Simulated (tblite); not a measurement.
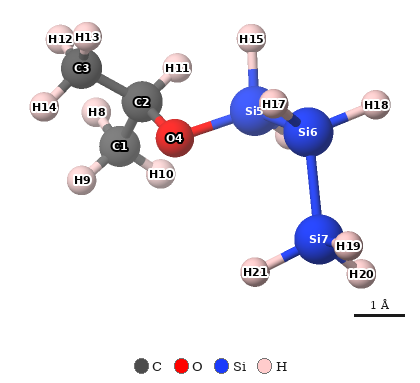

Fig. 1: The starting structure (ball-and-stick view, seen at a tilt; atoms are numbered from 1 in the order of the input).

**Run report: C3H14OSi3, geometry relaxation (part 1 of 3)**

- system: C3H14OSi3, SMILES CC(C)O[SiH2][SiH2][SiH3]
- method: GFN2-xTB geometry optimisation, gas phase (tblite 0.8.0)

### Input file
```
{"job": {"kind": "relax", "xc": "GFN2-xTB", "basis": "xTB"}, "charge": 0, "multiplicity": 1}
C     -2.232400    -1.655900    -0.120500
C     -1.734200    -0.203100    -0.097800
C     -2.753000     0.561800     0.674600
O     -0.447300    -0.132100     0.437500
Si     0.579500     0.398000    -0.829700
Si     2.474800     1.283500    -0.142900
Si     3.775300    -0.136300     0.982100
H     -3.234900    -1.593800    -0.593500
H     -2.366900    -2.007300     0.917100
H     -1.547800    -2.313800    -0.658800
H     -1.678600     0.097600    -1.140800
H     -3.741700     0.452200     0.127900
H     -2.537300     1.617200     0.858100
H     -2.919300     0.025600     1.630800
H     -0.177400     1.439600    -1.562400
H      0.781100    -0.690500    -1.810800
H      2.208900     2.412800     0.757400
H      3.245700     1.728500    -1.332200
H      4.917600     0.639800     1.524000
H      4.304700    -1.218500     0.175100
H      3.074400    -0.688300     2.145300
```

The first line tells a small driver script what to run in tblite; the rest is the geometry in Å.

Hardware: 1 CPU thread, shared host.

Launched with:
```bash
OMP_NUM_THREADS=1 python <driver script> task.json out
```

### The program's output
```
step      E/eV     max force
  0    -620.89276    2.461
  1    -621.11101    1.218
  2    -621.18163    0.808
  3    -621.23623    0.932
  4    -621.36346    0.612
  5    -621.43010    0.601
  6    -621.48819    0.515
  7    -621.52590    0.506
  8    -621.55961    0.433
  9    -621.58755    0.391
 10    -621.61316    0.345
 11    -621.63375    0.276
 12    -621.64922    0.252
 13    -621.66052    0.236
 14    -621.66996    0.201
 15    -621.67811    0.189
 16    -621.68453    0.184
 17    -621.69012    0.182
 18    -621.69627    0.187
 19    -621.70364    0.189
 20    -621.71184    0.244
 21    -621.71909    0.223
 22    -621.72411    0.149
 23    -621.72813    0.147
 24    -621.73250    0.166
 25    -621.73731    0.205
 26    -621.74244    0.177
 27    -621.74749    0.200
 28    -621.75203    0.199
 29    -621.75609    0.141
 30    -621.75987    0.133
 31    -621.76372    0.170
 32    -621.76818    0.181
 33    -621.77305    0.184
 34    -621.77769    0.165
 35    -621.78185    0.166
 36    -621.78557    0.149
 37    -621.78916    0.144
 38    -621.79231    0.103
 39    -621.79439    0.082
 40    -621.79583    0.081
 41    -621.79728    0.086
 42    -621.79915    0.110
 43    -621.80155    0.137
 44    -621.80437    0.122
 45    -621.80739    0.115
 46    -621.81017    0.102
 47    -621.81210    0.138
 48    -621.81423    0.094
 49    -621.81619    0.096
 50    -621.81775    0.102
 51    -621.81933    0.079
 52    -621.82037    0.055
 53    -621.82120    0.064
 54    -621.82195    0.060
 55    -621.82281    0.063
 56    -621.82370    0.059
 57    -621.82446    0.063
 58    -621.82512    0.056
 59    -621.82582    0.057
 60    -621.82654    0.060
 61    -621.82721    0.053
 62    -621.82785    0.059
 63    -621.82859    0.068
 64    -621.82958    0.087
 65    -621.83077    0.078
 66    -621.83180    0.065
 67    -621.83252    0.078
 68    -621.83316    0.087
 69    -621.83386    0.080
 70    -621.83492    0.064
 71    -621.83554    0.053
 72    -621.83620    0.056
 73    -621.83672    0.052
 74    -621.83729    0.060
 75    -621.83778    0.058
 76    -621.83810    0.032
 77    -621.83829    0.032
 78    -621.83848    0.035
 79    -621.83874    0.048
 80    -621.83910    0.055
 81    -621.83949    0.046
 82    -621.83982    0.044
 83    -621.84008    0.034
 84    -621.84027    0.033
 85    -621.84042    0.024
 86    -621.84054    0.025
 87    -621.84069    0.036
 88    -621.84089    0.051
 89    -621.84110    0.043
 90    -621.84128    0.031
 91    -621.84143    0.029
 92    -621.84160    0.036
 93    -621.84185    0.053
 94    -621.84216    0.051
 95    -621.84249    0.044
 96    -621.84278    0.048
 97    -621.84306    0.050
 98    -621.84337    0.054
 99    -621.84363    0.037
100    -621.84379    0.023
101    -621.84391    0.024
102    -621.84406    0.033
103    -621.84431    0.041
104    -621.84467    0.043
105    -621.84503    0.041
106    -621.84529    0.032
107    -621.84547    0.028
108    -621.84569    0.031
109    -621.84596    0.032
110    -621.84622    0.029
111    -621.84640    0.021
112    -621.84651    0.020
113    -621.84663    0.024
114    -621.84676    0.023
115    -621.84689    0.024
116    -621.84699    0.021
117    -621.84709    0.018
118    -621.84720    0.027
119    -621.84735    0.044
120    -621.84755    0.054
121    -621.84783    0.051
122    -621.84824    0.045
123    -621.84883    0.050
124    -621.84963    0.069
125    -621.85063    0.108
126    -621.85173    0.113
127    -621.85287    0.106
128    -621.85359    0.091
129    -621.85498    0.064
130    -621.85601    0.086
131    -621.85702    0.097
132    -621.85799    0.084
133    -621.85907    0.070
134    -621.86007    0.081
135    -621.86106    0.069
136    -621.86148    0.108
137    -621.86231    0.053
138    -621.86286    0.046
139    -621.86339    0.058
140    -621.86370    0.044
141    -621.86401    0.043
142    -621.86434    0.038
143    -621.86468    0.048
144    -621.86500    0.040
145    -621.86522    0.035
146    -621.86536    0.029
147    -621.86548    0.029
148    -621.86564    0.027
149    -621.86584    0.038
150    -621.86606    0.042
151    -621.86629    0.033
152    -621.86654    0.043
153    -621.86685    0.037
154    -621.86728    0.047
155    -621.86785    0.040
156    -621.86834    0.049
157    -621.86881    0.047
158    -621.86918    0.039
159    -621.86948    0.048
160    -621.86970    0.049
161    -621.87000    0.044
162    -621.87032    0.042
163    -621.87095    0.050
164    -621.87122    0.058
165    -621.87160    0.038
166    -621.87190    0.039
167    -621.87233    0.043
168    -621.87285    0.049
169    -621.87330    0.050
170    -621.87379    0.050
171    -621.87415    0.053
172    -621.87443    0.046
173    -621.87458    0.031
174    -621.87481    0.023
175    -621.87496    0.031
176    -621.87507    0.028
177    -621.87518    0.026
178    -621.87528    0.021
179    -621.87537    0.025
180    -621.87546    0.024
181    -621.87555    0.021
182    -621.87564    0.023
183    -621.87573    0.024
184    -621.87582    0.020
185    -621.87590    0.015
186    -621.87594    0.013
187    -621.87597    0.011
188    -621.87598    0.009
```

### Trajectory as extended XYZ (Å, eV, eV/Å), 23 of the 189 frames kept, from step=0 to step=188
```
21
Properties=species:S:1:pos:R:3:forces:R:3 step=0 energy=-620.89276
C    -2.2324   -1.6559   -0.1205   -0.5810   0.1230   0.2120
C    -1.7342   -0.2031   -0.0978   -0.2070  -1.4100  -0.1880
C    -2.7530    0.5618    0.6746   -1.8620  -0.0060   0.4670
O    -0.4473   -0.1321    0.4375    1.4060   1.0480  -1.7260
Si    0.5795    0.3980   -0.8297   -1.5280  -0.7420   0.4640
Si    2.4748    1.2835   -0.1429    0.6420   0.9450   0.0930
Si    3.7753   -0.1363    0.9821    0.8340  -0.1770   0.9640
H    -3.2349   -1.5938   -0.5935    0.6940  -0.5530   0.1250
H    -2.3669   -2.0073    0.9171    0.1880  -0.0290  -0.5220
H    -1.5478   -2.3138   -0.6588   -0.2720   0.1340   0.0760
H    -1.6786    0.0976   -1.1408   -0.5620   0.2580  -0.1480
H    -3.7417    0.4522    0.1279    1.0620   0.4950   0.5220
H    -2.5373    1.6172    0.8581    0.0690  -0.3220  -0.1380
H    -2.9193    0.0256    1.6308    0.2400   0.6220  -0.2440
H    -0.1774    1.4396   -1.5624    0.0850  -0.0870   0.0020
H     0.7811   -0.6905   -1.8108   -0.1880   0.0220   0.1370
H     2.2089    2.4128    0.7574    0.1150   0.2370  -0.1890
H     3.2457    1.7285   -1.3322   -0.2890   0.1370   0.2230
H     4.9176    0.6398    1.5240   -0.0890  -0.3260  -0.0490
H     4.3047   -1.2185    0.1751    0.1310  -0.2460  -0.0460
H     3.0744   -0.6883    2.1453    0.1120  -0.1200  -0.0340
21
Properties=species:S:1:pos:R:3:forces:R:3 step=9 energy=-621.58755
C    -2.2354   -1.7239   -0.1235    0.0060   0.0760   0.0340
C    -1.8400   -0.2389   -0.1445   -0.1570  -0.1430   0.0120
C    -2.7997    0.5756    0.7281    0.0880  -0.0660  -0.0860
O    -0.4924   -0.0241    0.2347   -0.1890  -0.0090  -0.2460
Si    0.5784    0.4370   -0.9179   -0.2480  -0.0560  -0.0530
Si    2.5197    1.3155   -0.0520   -0.3270  -0.0040  -0.2140
Si    3.8714   -0.1563    1.0762    0.1230   0.0840   0.1610
H    -3.2151   -1.8096   -0.6012    0.1620  -0.0720   0.1130
H    -2.3152   -2.0922    0.9039    0.1200   0.0840  -0.2160
H    -1.5257   -2.3497   -0.6740   -0.0860   0.2760   0.1510
H    -1.9857    0.1266   -1.1768    0.1600  -0.1200   0.1380
H    -3.7582    0.5692    0.2090   -0.0310   0.1110   0.2670
H    -2.4409    1.6022    0.8166   -0.0630  -0.1500   0.0020
H    -2.9160    0.1458    1.7255    0.0920   0.0800  -0.1860
H    -0.1663    1.4659   -1.6825    0.1540  -0.1040  -0.1260
H     0.7278   -0.7297   -1.8321    0.0570   0.2650   0.0650
H     2.2697    2.5617    0.6938    0.0300  -0.0510   0.0450
H     3.1722    1.8289   -1.2769    0.0460  -0.0480   0.1060
H     5.0554    0.5447    1.6091   -0.0970  -0.2050   0.0100
H     4.3483   -1.2587    0.2339    0.0280   0.0330   0.0270
H     3.1386   -0.7730    2.1912    0.1320   0.0210  -0.0050
21
Properties=species:S:1:pos:R:3:forces:R:3 step=17 energy=-621.69012
C    -2.2376   -1.7331   -0.1146    0.0660   0.0370  -0.0390
C    -1.9100   -0.2439   -0.1761   -0.0260  -0.0070   0.0060
C    -2.8143    0.5827    0.7346    0.0730   0.0480  -0.0290
O    -0.5555   -0.0081    0.1651   -0.0670   0.0830  -0.0930
Si    0.5251    0.4629   -0.9596   -0.0170  -0.0250  -0.0790
Si    2.4553    1.2980   -0.0444    0.0550  -0.0240   0.0100
Si    3.8682   -0.1323    1.0930    0.0960  -0.0850   0.1290
H    -3.2092   -1.9074   -0.5762    0.0610  -0.0060   0.1240
H    -2.2497   -2.0945    0.9140    0.0270   0.0700  -0.1150
H    -1.4841   -2.2826   -0.6744   -0.0120  -0.0460   0.0340
H    -2.0548    0.0906   -1.2146   -0.0860  -0.0130   0.0930
H    -3.8181    0.6403    0.3186    0.0310  -0.1060   0.0660
H    -2.4137    1.5904    0.7966   -0.0010   0.0720   0.0430
H    -2.8542    0.1619    1.7387    0.0220   0.0080  -0.1050
H    -0.1310    1.4646   -1.8209   -0.0290   0.0010  -0.0220
H     0.7563   -0.6765   -1.8674    0.0390  -0.0010  -0.0290
H     2.2800    2.5508    0.7050   -0.0860  -0.0040   0.1120
H     3.1732    1.8153   -1.2273    0.0090  -0.0750  -0.0110
H     5.0889    0.4610    1.6597   -0.0890   0.0530  -0.0420
H     4.3665   -1.2343    0.2633   -0.0310   0.0030  -0.0750
H     3.2096   -0.7887    2.2273   -0.0340   0.0170   0.0230
21
Properties=species:S:1:pos:R:3:forces:R:3 step=26 energy=-621.74244
C    -2.1988   -1.7139   -0.1043    0.0190   0.0220  -0.0010
C    -1.9376   -0.2129   -0.2204   -0.0380  -0.0330   0.0590
C    -2.8019    0.5967    0.7442    0.0000  -0.0360   0.0310
O    -0.5820    0.0638    0.0576   -0.0570   0.0070  -0.0170
Si    0.5202    0.4915   -1.0528   -0.0540  -0.0560  -0.0720
Si    2.4117    1.2470   -0.0133    0.1370  -0.0380   0.0360
Si    3.8501   -0.1594    1.1316    0.0400  -0.0380   0.0720
H    -3.1874   -1.9497   -0.4942    0.0530   0.0110   0.0430
H    -2.1384   -2.0404    0.9327    0.0200   0.0690  -0.0340
H    -1.4503   -2.2596   -0.6753   -0.0410   0.0280  -0.0340
H    -2.1692    0.0993   -1.2517    0.0880  -0.0050   0.1110
H    -3.8387    0.6062    0.4175    0.0320  -0.0050  -0.0360
H    -2.4294    1.6180    0.7966   -0.0550  -0.0290  -0.0510
H    -2.7584    0.1646    1.7404    0.0570   0.0070   0.0390
H    -0.1270    1.4641   -1.9458   -0.0030   0.0630  -0.0830
H     0.8153   -0.6520   -1.9319   -0.0240  -0.0670  -0.0650
H     2.2024    2.4586    0.7917   -0.0370   0.0630   0.0000
H     3.1900    1.7290   -1.1747   -0.0120   0.0770   0.0540
H     5.0622    0.4900    1.6694   -0.1510  -0.0540  -0.0760
H     4.3410   -1.2165    0.2309   -0.0350   0.0230   0.1230
H     3.2175   -0.8074    2.2924    0.0600  -0.0090  -0.0990
21
Properties=species:S:1:pos:R:3:forces:R:3 step=34 energy=-621.77769
C    -2.1510   -1.6874   -0.0909    0.0290  -0.0010   0.0390
C    -1.9343   -0.1856   -0.2271   -0.0170   0.0010  -0.0810
C    -2.7864    0.5900    0.7711    0.0220   0.0310  -0.0230
O    -0.5768    0.1324   -0.0318    0.0070  -0.0210   0.0400
Si    0.5193    0.4943   -1.1736   -0.0510  -0.0450   0.0290
Si    2.3568    1.2047    0.0003    0.1270   0.0370  -0.0380
Si    3.7957   -0.1915    1.1607    0.0550  -0.0400   0.0500
H    -3.1605   -1.9607   -0.3902    0.0310   0.0620   0.0050
H    -2.0061   -1.9661    0.9489    0.0710  -0.1390   0.0100
H    -1.4395   -2.2269   -0.7123   -0.0140   0.0210   0.0300
H    -2.2210    0.1255   -1.2362   -0.0140   0.0220  -0.1610
H    -3.8351    0.5271    0.4908    0.0170  -0.0490   0.0510
H    -2.4862    1.6338    0.7625    0.0000   0.0480   0.0400
H    -2.6527    0.1899    1.7728    0.0050   0.0460   0.0150
H    -0.0906    1.4782   -2.0913    0.0380  -0.0560  -0.0040
H     0.8091   -0.6762   -2.0318   -0.0770   0.0540   0.0270
H     2.1066    2.3944    0.8323   -0.0620   0.0060   0.0120
H     3.2095    1.7554   -1.0771   -0.0260   0.0410   0.0090
H     4.9908    0.5235    1.6492   -0.1400  -0.0850  -0.0230
H     4.3114   -1.2532    0.2856   -0.0080   0.0040   0.0260
H     3.2322   -0.8849    2.3287    0.0060   0.0630  -0.0510
21
Properties=species:S:1:pos:R:3:forces:R:3 step=43 energy=-621.80155
C    -2.1032   -1.6677   -0.0785    0.0380   0.0100   0.0080
C    -1.9260   -0.1615   -0.2396    0.0430   0.0130  -0.0280
C    -2.7672    0.6006    0.7816    0.0520  -0.0110  -0.0080
O    -0.5727    0.1856   -0.0818    0.0410   0.0110   0.0980
Si    0.5316    0.4938   -1.2293   -0.1100  -0.0660  -0.0490
Si    2.3434    1.1934   -0.0081    0.0020  -0.0280  -0.0490
Si    3.7428   -0.2327    1.1646    0.0690  -0.0200   0.0420
H    -3.1313   -1.9413   -0.3003    0.0290  -0.0390   0.0020
H    -1.8645   -1.9645    0.9392   -0.0070   0.0120   0.0470
H    -1.4315   -2.1987   -0.7476   -0.0320   0.0190  -0.0790
H    -2.2403    0.1272   -1.2500   -0.0480   0.0110  -0.0510
H    -3.8242    0.4527    0.5726    0.0340  -0.0040   0.0370
H    -2.5417    1.6633    0.7413    0.0040   0.0020  -0.0600
H    -2.5425    0.2430    1.7830   -0.0120  -0.0010   0.0260
H    -0.0440    1.4573   -2.1871    0.0100   0.0280   0.0180
H     0.7486   -0.6915   -2.0851    0.0230  -0.0080   0.0560
H     1.9951    2.3301    0.8604   -0.0110   0.0250   0.0430
H     3.2177    1.8242   -1.0196   -0.0140   0.0180  -0.0050
H     4.9080    0.5202    1.6517   -0.0160  -0.0600   0.0030
H     4.2898   -1.3060    0.3213   -0.0400   0.0350   0.0170
H     3.2032   -0.9105    2.3518   -0.0540   0.0510  -0.0690
```

Cost: the GFN2-xTB geometry optimisation behind this (21 atoms in its input) took 1.5 s of wall time on one thread of Arm Neoverse V2, with a peak memory of 0.18 GiB. The machine was shared, so the time is rough.
